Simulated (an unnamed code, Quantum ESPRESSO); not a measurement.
# Pt(110), 7 layers: vacuum level and surface dipole, part 3 of 6

Aim: the work function of each face of Pt(110), 7 layers, and how it moves with functional, pseudopotentials and boundary condition.

Quantum ESPRESSO 7.5; plane-wave DFT, PBE, GBRV ultrasoft pseudopotentials; cross-check by the unnamed code with PAW datasets.

So far. Step 5 (Planar and running averages): Where the running mean is not flat inside, average.x's window, rounded to the grid, doesn't match the spacings there. Step 6 (Density by pp.x): The density integrates to 112.000 electrons, as the 112 of the input ask.

## 7. Projections on atomic orbitals

projwfc.x splits the states by atom and orbital; the spilling says how much the atomic basis misses.

The input, pdos.in:

```
&projwfc
  prefix = 'scf'
  outdir = './out'
  filpdos = 'pdos'
  Emin = -2.195
  Emax = 9.805
  DeltaE = 0.1
  ngauss = 0
  degauss = 0.01
/
```

Started as:

```sh
OMP_NUM_THREADS=1 mpirun -n 8 projwfc.x -in pdos.in > pdos.out
```

What it wrote:

```text
[banner, memory and clock lines left out]
Program PROJWFC v.7.5 starts

          URL

     ./out/scf.save/

     IMPORTANT: XC functional enforced from input :
     Exchange-correlation= PBE
                           (   1   4   3   4   0   0   0)
     Any further DFT definition will be discarded
     Please, verify this is what you really want

     negative rho (up, down):  1.245E+00 0.000E+00

     Gaussian broadening (read from input): ngauss,degauss=   0    0.010000

     Calling projwave ....
     one sub-group per band group will be used

     linear algebra parallelized on   4 procs

  Problem Sizes
  natomwfc =           84
  nx       =           42
  nbnd     =           67
  nkstot   =           30
  npwx     =         1008
  nkb      =          126

     Atomic states used for projection
     (read from pseudopotential files):

     state #   1: atom   1 (Pt ), wfc  1 (l=1 m= 1)
     state #   2: atom   1 (Pt ), wfc  1 (l=1 m= 2)
     state #   3: atom   1 (Pt ), wfc  1 (l=1 m= 3)
     state #   4: atom   1 (Pt ), wfc  2 (l=2 m= 1)
     state #   5: atom   1 (Pt ), wfc  2 (l=2 m= 2)
     state #   6: atom   1 (Pt ), wfc  2 (l=2 m= 3)
     state #   7: atom   1 (Pt ), wfc  2 (l=2 m= 4)
     state #   8: atom   1 (Pt ), wfc  2 (l=2 m= 5)
     state #   9: atom   1 (Pt ), wfc  3 (l=0 m= 1)
     state #  10: atom   1 (Pt ), wfc  4 (l=1 m= 1)
     state #  11: atom   1 (Pt ), wfc  4 (l=1 m= 2)
     state #  12: atom   1 (Pt ), wfc  4 (l=1 m= 3)
     state #  13: atom   2 (Pt ), wfc  1 (l=1 m= 1)
     state #  14: atom   2 (Pt ), wfc  1 (l=1 m= 2)
     state #  15: atom   2 (Pt ), wfc  1 (l=1 m= 3)
     state #  16: atom   2 (Pt ), wfc  2 (l=2 m= 1)
     state #  17: atom   2 (Pt ), wfc  2 (l=2 m= 2)
     state #  18: atom   2 (Pt ), wfc  2 (l=2 m= 3)
     state #  19: atom   2 (Pt ), wfc  2 (l=2 m= 4)
     state #  20: atom   2 (Pt ), wfc  2 (l=2 m= 5)
     state #  21: atom   2 (Pt ), wfc  3 (l=0 m= 1)
     state #  22: atom   2 (Pt ), wfc  4 (l=1 m= 1)
     state #  23: atom   2 (Pt ), wfc  4 (l=1 m= 2)
     state #  24: atom   2 (Pt ), wfc  4 (l=1 m= 3)
     state #  25: atom   3 (Pt ), wfc  1 (l=1 m= 1)
     state #  26: atom   3 (Pt ), wfc  1 (l=1 m= 2)
     state #  27: atom   3 (Pt ), wfc  1 (l=1 m= 3)
     state #  28: atom   3 (Pt ), wfc  2 (l=2 m= 1)
     state #  29: atom   3 (Pt ), wfc  2 (l=2 m= 2)
     state #  30: atom   3 (Pt ), wfc  2 (l=2 m= 3)
     state #  31: atom   3 (Pt ), wfc  2 (l=2 m= 4)
     state #  32: atom   3 (Pt ), wfc  2 (l=2 m= 5)
     state #  33: atom   3 (Pt ), wfc  3 (l=0 m= 1)
     state #  34: atom   3 (Pt ), wfc  4 (l=1 m= 1)
     state #  35: atom   3 (Pt ), wfc  4 (l=1 m= 2)
     state #  36: atom   3 (Pt ), wfc  4 (l=1 m= 3)
     state #  37: atom   4 (Pt ), wfc  1 (l=1 m= 1)
     state #  38: atom   4 (Pt ), wfc  1 (l=1 m= 2)
     state #  39: atom   4 (Pt ), wfc  1 (l=1 m= 3)
     state #  40: atom   4 (Pt ), wfc  2 (l=2 m= 1)
     state #  41: atom   4 (Pt ), wfc  2 (l=2 m= 2)
     state #  42: atom   4 (Pt ), wfc  2 (l=2 m= 3)
     state #  43: atom   4 (Pt ), wfc  2 (l=2 m= 4)
     state #  44: atom   4 (Pt ), wfc  2 (l=2 m= 5)
     state #  45: atom   4 (Pt ), wfc  3 (l=0 m= 1)
     state #  46: atom   4 (Pt ), wfc  4 (l=1 m= 1)
     state #  47: atom   4 (Pt ), wfc  4 (l=1 m= 2)
     state #  48: atom   4 (Pt ), wfc  4 (l=1 m= 3)
     state #  49: atom   5 (Pt ), wfc  1 (l=1 m= 1)
     state #  50: atom   5 (Pt ), wfc  1 (l=1 m= 2)
     state #  51: atom   5 (Pt ), wfc  1 (l=1 m= 3)
     state #  52: atom   5 (Pt ), wfc  2 (l=2 m= 1)
     state #  53: atom   5 (Pt ), wfc  2 (l=2 m= 2)
     state #  54: atom   5 (Pt ), wfc  2 (l=2 m= 3)
     state #  55: atom   5 (Pt ), wfc  2 (l=2 m= 4)
     state #  56: atom   5 (Pt ), wfc  2 (l=2 m= 5)
     state #  57: atom   5 (Pt ), wfc  3 (l=0 m= 1)
     state #  58: atom   5 (Pt ), wfc  4 (l=1 m= 1)
     state #  59: atom   5 (Pt ), wfc  4 (l=1 m= 2)
     state #  60: atom   5 (Pt ), wfc  4 (l=1 m= 3)
     state #  61: atom   6 (Pt ), wfc  1 (l=1 m= 1)
     state #  62: atom   6 (Pt ), wfc  1 (l=1 m= 2)
     state #  63: atom   6 (Pt ), wfc  1 (l=1 m= 3)
     state #  64: atom   6 (Pt ), wfc  2 (l=2 m= 1)
     state #  65: atom   6 (Pt ), wfc  2 (l=2 m= 2)
     state #  66: atom   6 (Pt ), wfc  2 (l=2 m= 3)
     state #  67: atom   6 (Pt ), wfc  2 (l=2 m= 4)
     state #  68: atom   6 (Pt ), wfc  2 (l=2 m= 5)
     state #  69: atom   6 (Pt ), wfc  3 (l=0 m= 1)
     state #  70: atom   6 (Pt ), wfc  4 (l=1 m= 1)
     state #  71: atom   6 (Pt ), wfc  4 (l=1 m= 2)
     state #  72: atom   6 (Pt ), wfc  4 (l=1 m= 3)
     state #  73: atom   7 (Pt ), wfc  1 (l=1 m= 1)
     state #  74: atom   7 (Pt ), wfc  1 (l=1 m= 2)
     state #  75: atom   7 (Pt ), wfc  1 (l=1 m= 3)
     state #  76: atom   7 (Pt ), wfc  2 (l=2 m= 1)
     state #  77: atom   7 (Pt ), wfc  2 (l=2 m= 2)
     state #  78: atom   7 (Pt ), wfc  2 (l=2 m= 3)
     state #  79: atom   7 (Pt ), wfc  2 (l=2 m= 4)
     state #  80: atom   7 (Pt ), wfc  2 (l=2 m= 5)
     state #  81: atom   7 (Pt ), wfc  3 (l=0 m= 1)
     state #  82: atom   7 (Pt ), wfc  4 (l=1 m= 1)
     state #  83: atom   7 (Pt ), wfc  4 (l=1 m= 2)
     state #  84: atom   7 (Pt ), wfc  4 (l=1 m= 3)

[... projections of each state ...]
Lowdin Charges:

     Atom #   1: total charge =  15.9235, s =  0.4489,
     Atom #   1: total charge =  15.9235, p =  6.7215, pz=  2.1550, px=  2.2479, py=  2.3186,
     Atom #   1: total charge =  15.9235, d =  8.7531, dz2=  1.7322, dxz=  1.8666, dyz=  1.8624, dx2-y2=  1.6895, dxy=  1.6024,
     Atom #   2: total charge =  16.0467, s =  0.3926,
     Atom #   2: total charge =  16.0467, p =  7.0122, pz=  2.3148, px=  2.3478, py=  2.3496,
     Atom #   2: total charge =  16.0467, d =  8.6420, dz2=  1.8480, dxz=  1.6326, dyz=  1.7787, dx2-y2=  1.7424, dxy=  1.6402,
     Atom #   3: total charge =  15.9908, s =  0.3587,
     Atom #   3: total charge =  15.9908, p =  7.0020, pz=  2.3427, px=  2.3232, py=  2.3361,
     Atom #   3: total charge =  15.9908, d =  8.6301, dz2=  1.6564, dxz=  1.6874, dyz=  1.8281, dx2-y2=  1.7809, dxy=  1.6772,
     Atom #   4: total charge =  16.0004, s =  0.3504,
     Atom #   4: total charge =  16.0004, p =  6.9832, pz=  2.3146, px=  2.3330, py=  2.3357,
     Atom #   4: total charge =  16.0004, d =  8.6667, dz2=  1.8030, dxz=  1.6526, dyz=  1.8174, dx2-y2=  1.7413, dxy=  1.6524,
     Atom #   5: total charge =  15.9908, s =  0.3587,
     Atom #   5: total charge =  15.9908, p =  7.0020, pz=  2.3427, px=  2.3232, py=  2.3361,
     Atom #   5: total charge =  15.9908, d =  8.6301, dz2=  1.6564, dxz=  1.6874, dyz=  1.8281, dx2-y2=  1.7809, dxy=  1.6772,
     Atom #   6: total charge =  16.0467, s =  0.3926,
     Atom #   6: total charge =  16.0467, p =  7.0122, pz=  2.3148, px=  2.3478, py=  2.3496,
     Atom #   6: total charge =  16.0467, d =  8.6420, dz2=  1.8480, dxz=  1.6326, dyz=  1.7787, dx2-y2=  1.7424, dxy=  1.6402,
     Atom #   7: total charge =  15.9235, s =  0.4489,
     Atom #   7: total charge =  15.9235, p =  6.7215, pz=  2.1550, px=  2.2479, py=  2.3186,
     Atom #   7: total charge =  15.9235, d =  8.7531, dz2=  1.7322, dxz=  1.8666, dyz=  1.8624, dx2-y2=  1.6895, dxy=  1.6024,
     Spilling Parameter:   0.0007
```

Numbers from this step:

| Property | Result |
| --- | --- |
| spilling of the projection | 7.00e-4 |

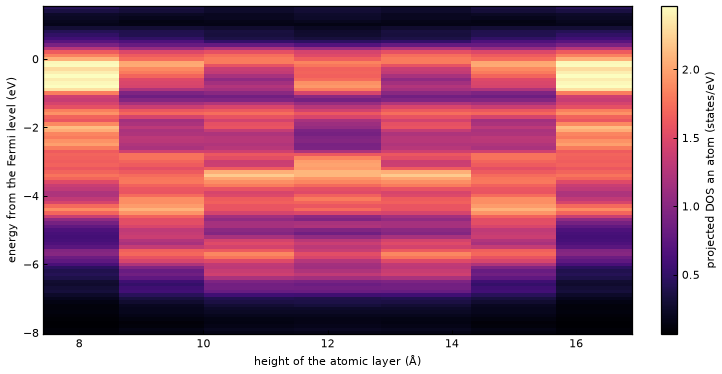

Projected DOS an atom over height of the atomic layer and energy from the Fermi level. Columns are the atomic layers from the bottom up.

The atomic orbitals miss 0.1 % of the occupied states; for empty states the projections can miss much more.

## 8. SCF with pw.x: open boundaries by the effective screening medium

Open boundaries by another road: assume_isolated = 'esm' with bc1, the slab centred on z = 0.

The input, esm.in:

```
&control
  prefix = 'esm'
  outdir = './out'
  pseudo_dir = './pseudo'
  calculation = 'scf'
  tprnfor = .true.
/
&system
  ibrav = 0
  nat = 7
  ntyp = 1
  ecutwfc = 40
  ecutrho = 200
  occupations = 'smearing'
  smearing = 'mv'
  degauss = 0.02
  assume_isolated = 'esm'
  esm_bc = 'bc1'
/
&electrons
  conv_thr = 1e-07
  mixing_beta = 0.4
  electron_maxstep = 120
  mixing_mode = 'local-TF'
/
ATOMIC_SPECIES
  Pt  195.0840  pt_pbe_v1.4.uspp.F.UPF
CELL_PARAMETERS angstrom
  3.92000000000000 0.00000000000000 0.00000000000000
  0.00000000000000 2.77185858225127 0.00000000000000
  0.00000000000000 0.00000000000000 24.31557574675380
ATOMIC_POSITIONS crystal
  Pt  0.000000000000 0.000000000000 -0.169859732500
  Pt  0.500000000000 0.500000000000 -0.120114998200
  Pt  0.000000000000 0.000000000000 -0.056997593000
  Pt  0.500000000000 0.500000000000 -0.000000000000
  Pt  0.000000000000 0.000000000000 0.056997593000
  Pt  0.500000000000 0.500000000000 0.120114998200
  Pt  0.000000000000 0.000000000000 0.169859732500
K_POINTS automatic
  8 10 1 0 0 0
```

Started as:

```sh
OMP_NUM_THREADS=1 mpirun -n 8 pw.x -nk 4 -in esm.in > esm.out
```

What it wrote:

```text
[banner, memory and clock lines left out]
Program PWSCF v.7.5 starts
[citation notice left out]

[...]
Message from routine setup:
[...]
bravais-lattice index     =            0
     lattice parameter (alat)  =       7.4077  a.u.
     unit-cell volume          =    1782.9464 (a.u.)^3
     number of atoms/cell      =            7
     number of atomic types    =            1
     number of electrons       =       112.00
     number of Kohn-Sham states=           67
     kinetic-energy cutoff     =      40.0000  Ry
     charge density cutoff     =     200.0000  Ry
     scf convergence threshold =      1.0E-07
     mixing beta               =       0.4000
     number of iterations used =            8  local-TF  mixing
     Exchange-correlation=  SLA  PW   PBX  PBC
                           (   1   4   3   4   0   0   0)

     Effective Screening Medium Method
     Boundary Conditions: Vacuum-Slab-Vacuum
     total charge in unit cell        =   0.0000
     grid points for fit at edges     =        4

[...]
PseudoPot. # 1 for Pt read from file:
     ./pseudo/pt_pbe_v1.4.uspp.F.UPF
     Pseudo is Ultrasoft + core correction, Zval = 16.0
     Generated by new atomic code, or converted to UPF format
     Using radial grid of  985 points,  6 beta functions with:
                l(1) =   0
                l(2) =   0
                l(3) =   1
                l(4) =   1
                l(5) =   2
                l(6) =   2
     Q(r) pseudized with  8 coefficients,  rinner =    1.300   1.300   1.300
                                                       1.300   1.300

     atomic species   valence    mass     pseudopotential
     Pt               16.00   195.08400     Pt( 1.00)

      8 Sym. Ops., with inversion, found

[...]
number of k points=    30  Marzari-Vanderbilt smearing, width (Ry)=  0.0200
[...]
Dense  grid:    85213 G-vectors     FFT dimensions: (  36,  24, 216)

     Smooth grid:    60937 G-vectors     FFT dimensions: (  30,  24, 192)

     Initial potential from superposition of free atoms

     starting charge     108.4999, renormalised to     112.0000

     negative rho (up, down):  1.341E+00 0.000E+00
     Starting wfcs are   84 randomized atomic wfcs

     Self-consistent Calculation

     iteration #  1     ecut=    40.00 Ry     beta= 0.40
     Davidson diagonalization with overlap
     c_bands:  1 eigenvalues not converged
     ethr =  1.00E-02,  avg # of iterations =  7.0

     negative rho (up, down):  1.295E+00 0.000E+00

     total energy              =   -1475.05427145 Ry
     estimated scf accuracy    <      10.41373042 Ry

     iteration #  2     ecut=    40.00 Ry     beta= 0.40
[...]
negative rho (up, down):  1.274E+00 0.000E+00

[...]
total energy              =   -1474.25557022 Ry
     estimated scf accuracy    <       3.28249989 Ry

     iteration #  3     ecut=    40.00 Ry     beta= 0.40
[...]
negative rho (up, down):  1.282E+00 0.000E+00

[...]
total energy              =   -1474.34127583 Ry
     estimated scf accuracy    <       0.43526857 Ry

     iteration #  4     ecut=    40.00 Ry     beta= 0.40
[...]
c_bands:  5 eigenvalues not converged
     c_bands:  3 eigenvalues not converged
     c_bands:  3 eigenvalues not converged
     c_bands:  2 eigenvalues not converged
     c_bands:  4 eigenvalues not converged
     c_bands:  4 eigenvalues not converged
[...]
negative rho (up, down):  1.303E+00 0.000E+00

[...]
total energy              =   -1474.62844473 Ry
     estimated scf accuracy    <       0.06664546 Ry

     iteration #  5     ecut=    40.00 Ry     beta= 0.40
[...]
c_bands:  1 eigenvalues not converged
     c_bands:  1 eigenvalues not converged
     c_bands:  5 eigenvalues not converged
     c_bands:  4 eigenvalues not converged
[...]
negative rho (up, down):  1.333E+00 0.000E+00

[...]
total energy              =   -1474.65245969 Ry
     estimated scf accuracy    <       0.02314656 Ry

     iteration #  6     ecut=    40.00 Ry     beta= 0.40
[...]
negative rho (up, down):  1.330E+00 0.000E+00

[...]
total energy              =   -1474.65505372 Ry
     estimated scf accuracy    <       0.03117782 Ry

[...]
iteration # 14     ecut=    40.00 Ry     beta= 0.40
[...]
negative rho (up, down):  1.245E+00 0.000E+00

[...]
total energy              =   -1474.67425195 Ry
     estimated scf accuracy    <       0.00000110 Ry

     iteration # 15     ecut=    40.00 Ry     beta= 0.40
[...]
c_bands:  1 eigenvalues not converged
[...]
negative rho (up, down):  1.245E+00 0.000E+00

[...]
total energy              =   -1474.67408964 Ry
     estimated scf accuracy    <       0.00000110 Ry

     iteration # 16     ecut=    40.00 Ry     beta= 0.40
[...]
negative rho (up, down):  1.245E+00 0.000E+00

[...]
total energy              =   -1474.67406186 Ry
     estimated scf accuracy    <       0.00000031 Ry

     iteration # 17     ecut=    40.00 Ry     beta= 0.40
[...]
negative rho (up, down):  1.245E+00 0.000E+00

[...]
End of self-consistent calculation

          k = 0.0000 0.0000 0.0000 (  7637 PWs)   bands (ev):

   -58.1884 -58.1779 -58.1193 -58.0663 -58.0345 -57.9861 -57.9629 -57.9553
   -57.8891 -57.8814 -57.8456 -57.8208 -57.8028 -57.8011 -57.7307 -57.3907
   -57.3907 -57.3658 -57.3658 -57.1810 -57.1800 -14.8214 -13.6599 -12.2673
   -11.8830 -11.4193 -11.3125 -10.9273 -10.8843 -10.0829  -9.7653  -9.4328
    -9.3355  -9.1820  -9.1712  -8.7486  -8.7442  -8.7299  -8.3738  -8.2529
    -8.1860  -8.1836  -7.8702  -7.6539  -7.3384  -7.0978  -7.0928  -6.8982
    -6.7913  -6.7650  -6.6249  -6.4874  -6.0271  -5.9005  -5.5865  -5.5448
    -5.4189  -5.1002  -4.9740  -4.7878  -3.6937  -2.1498  -1.3133  -0.7478
     0.0137   0.1844   0.2650

          k = 0.0000 0.1414 0.0000 (  7601 PWs)   bands (ev):

   -58.1792 -58.1775 -58.1114 -58.0655 -58.0292 -58.0079 -57.9818 -57.9625
   -57.9115 -57.9093 -57.8355 -57.8304 -57.8266 -57.7971 -57.7299 -57.4137
   -57.4136 -57.3675 -57.3675 -57.1782 -57.1772 -14.5554 -13.4095 -12.0554
   -11.6457 -11.1806 -11.1703 -10.7209 -10.6258 -10.0243  -9.9109  -9.6790
    -9.4457  -9.4042  -9.3899  -9.1093  -8.7260  -8.6644  -8.5609  -8.3268
    -8.0955  -8.0821  -7.8201  -7.4840  -7.4187  -7.2030  -7.0475  -6.8717
    -6.8401  -6.7198  -6.4805  -6.3885  -6.1817  -5.8283  -5.7292  -5.6035
    -5.3897  -5.2732  -4.9736  -4.8050  -3.4820  -1.1396  -1.1004  -0.5451
     0.2419   0.4117   0.7564

[...]
the Fermi energy is    -5.2763 ev

!    total energy              =   -1474.67404312 Ry
     estimated scf accuracy    <       0.00000003 Ry
     smearing contrib. (-TS)   =      -0.00018751 Ry
     internal energy E=F+TS    =   -1474.67385561 Ry

     The total energy is F=E-TS. E is the sum of the following terms:
     one-electron contribution =   24906.29637870 Ry
     hartree contribution      =  -12464.65342113 Ry
     xc contribution           =    -398.11410243 Ry
     ewald contribution        =  -13518.20271075 Ry

     convergence has been achieved in  17 iterations

     negative rho (up, down):  1.245E+00 0.000E+00

     Forces acting on atoms (cartesian axes, Ry/au):

     atom    1 type  1   force =     0.00000000    0.00000000   -0.00034118
     atom    2 type  1   force =     0.00000000    0.00000000    0.00036293
     atom    3 type  1   force =     0.00000000    0.00000000   -0.00557799
     atom    4 type  1   force =     0.00000000    0.00000000    0.00000000
     atom    5 type  1   force =     0.00000000    0.00000000    0.00557799
     atom    6 type  1   force =     0.00000000    0.00000000   -0.00036293
     atom    7 type  1   force =     0.00000000    0.00000000    0.00034118

     Total force =     0.007920     Total SCF correction =     0.001422
     SCF correction compared to forces is large: reduce conv_thr to get better values

[...]
```

Numbers from this step:

| Quantity | Value |
| --- | --- |
| Fermi energy | -5.276 eV |
| vacuum line at the lower end of the cell, over the Fermi level | 5.276 eV |
| vacuum line at the upper end of the cell, over the Fermi level | 5.276 eV |

The potential energy, planar mean oscillates, so the rows of the table below give means over windows of 1.36 Å about each position, cut where the curve ends. Its maxima inside the range that stand out by 2 % of the span (Å: eV): -3.5: -12.8, -2.1: -6.19, -0.7: -9.11, 0.7: -9.11, 2.1: -6.19, 3.5: -12.8. Its minima: -4.0: -14.7, -3.0: -15.1, -1.4: -14.6, 0.0: -14.9, 1.4: -14.6, 3.0: -15.1, 4.0: -14.7.

Electrostatic potential energy of an electron; zero at the Fermi level. The potential energy, planar mean by z; means over each step:

```
 z (Å)  potential energy, planar mean (eV)
-11.48                                5.28
-10.12                                5.28
 -8.76                                5.28
 -7.40                                5.27
 -6.04                                4.90
 -4.68                               -5.57
 -3.32                               -14.0
 -1.96                               -10.5
 -0.60                               -12.2
  0.76                               -12.2
  2.12                               -10.4
  3.48                               -14.1
  4.84                               -3.38
  6.20                                5.04
  7.56                                5.27
  8.92                                5.28
 10.28                                5.28
 11.64                                5.28
```

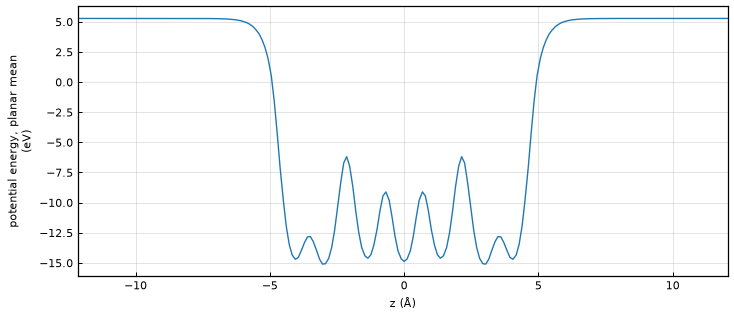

Potential energy, planar mean, plotted against z.

The vacuum levels are read from the outermost 0.7 Å of the cell on either side.

The run needed 17 iterations to bring the estimated error under 1e-07 Ry; the largest force on any atom, held or free, is 0.14 eV/Å.

The upper level is 5.276 eV against 5.274 eV from the periodic run.

(Part 3 of 6 ends here.)

[Logs are printed without paths, hosts, clocks, repeated set-up lines and the standing remarks that a program may print on its own settings, such as how far it seeks lower states.]

[Hosts, paths, dates, database ids (printed as entryN), source tags and the programs' standing remarks are cut or masked in the printed files.]

[Maps of the electrostatic potential energy from the unnamed code leave out the sawtooth potential of an applied field or a dipole correction, so their vacuum need not be flat; planar profiles and work functions include it.]
